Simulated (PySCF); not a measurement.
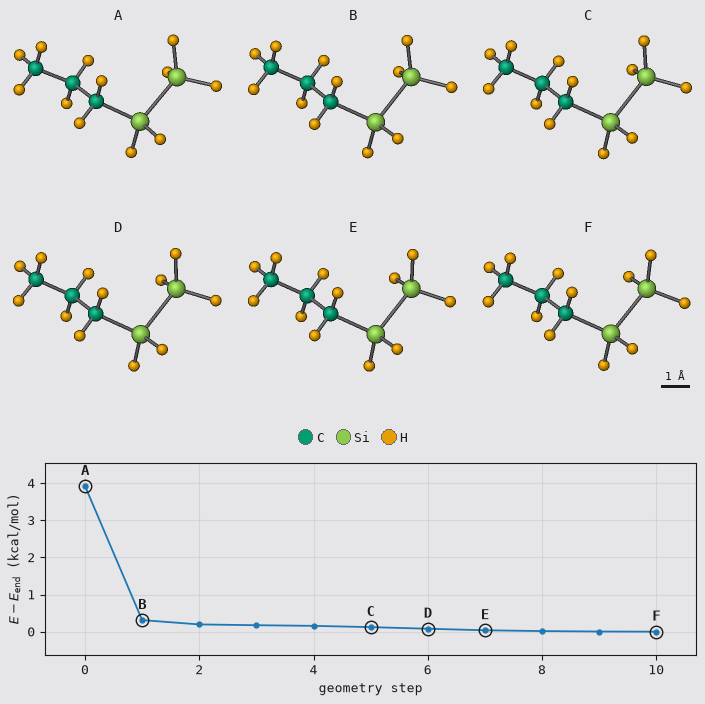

Frames of a relaxation of C3H12Si2, marked on the history of the run. The picture is a ball-and-stick view, seen at a tilt.

The start comes from GFN2-xTB. Its atoms were then displaced at random by about 0.01 Å.

Computed with PySCF, PBE0-D3(BJ)/def2-SVP geometry optimisation, gas phase. 

> What happens along the run?

After 10 geometry steps the energy has fallen by 3.92 kcal/mol. An H atom moves most after the best rigid fit: 0.44 Å. Largest moves by element: H 0.44 Å, C 0.08 Å, Si 0.08 Å. Near-neighbour distances that change, for instance: C–H 1.059 → 1.102 Å, H–Si 1.463 → 1.498 Å, C–Si 1.858 → 1.892 Å, C–H 1.078 → 1.105 Å. Bond angles that change, for instance: Si–C–H 111.9° → 107.8°, Si–Si–H 113.2° → 109.8°, H–Si–H 105.2° → 108.0°. From step 0 to 1: an H atom moves most (0.14 Å), energy −3.61 kcal/mol. From step 1 to 5: an H atom moves most (0.10 Å), energy −0.19 kcal/mol. From step 5 to 6: H atoms move most (0.08 Å), energy −0.04 kcal/mol. From step 6 to 7: H atoms move most (0.10 Å), energy −0.04 kcal/mol. From step 7 to 10: an H atom moves most (0.12 Å), energy −0.04 kcal/mol.

Run time: the PBE0-D3(BJ)/def2-SVP geometry optimisation behind this (17 atoms in its input) took 3.4 min of wall time on one thread of Intel Xeon at 2.5 GHz, with a peak memory of 0.55 GiB. The host was shared with other jobs, which can slow a run.
